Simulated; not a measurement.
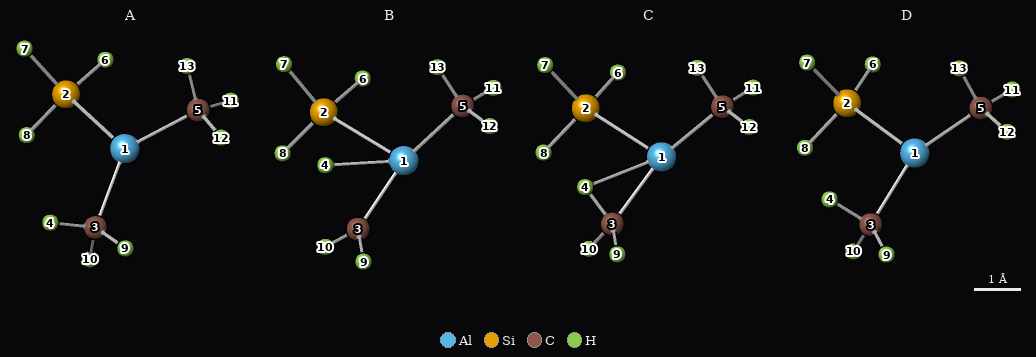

4 geometries from one relaxation of C₂H₉AlSi (started from a transition state, displaced along its imaginary mode), in shuffled order. A ball-and-stick model, seen at a tilt.

Method: RKS PBE0-D4/def2-TZVP. Set-up: force threshold 0.005 eV/Å; at most 200 steps.

Order the frames from highest to lowest energy.

Answer. B, C, D, A. They are steps 0, 3, 6, 20, at +257.6 kJ/mol, +86.8 kJ/mol, +15.2 kJ/mol relative to the last. After 18 accepted moves (20 points after the start) the energy has fallen by 257.6 kJ/mol. The largest force component goes from 1.7 to 0.002 eV/Å. The line search rejected the trial steps at points 11, 19 of the run, counted from 0. The forces were under the threshold at step 13 (counted from 0), but the run went on from there. H4 moves most after the best rigid fit: 1.59 Å. Largest moves by element: H 1.59 Å, Al 0.52 Å, Si 0.50 Å, C 0.27 Å. Some distances before and after: Si2–H4 1.997 → 4.006 Å, Al1–H4 1.752 → 2.554 Å, C3–H4 1.590 → 1.096 Å, Al1–C3 1.869 → 1.956 Å. New bonds form, among them: C3–H4 (1.59 → 1.10 Å). Bonds break, among them: Al1–H4 (1.75 → 2.55 Å). Bond angles that change, for instance: Si2–Al1–C3 95.5° → 119.0°, Al1–C3–H9 130.3° → 113.2°, C3–Al1–C5 138.6° → 122.6°. The run took 99 s on 4 threads of Arm Neoverse N1, with other jobs on the host.
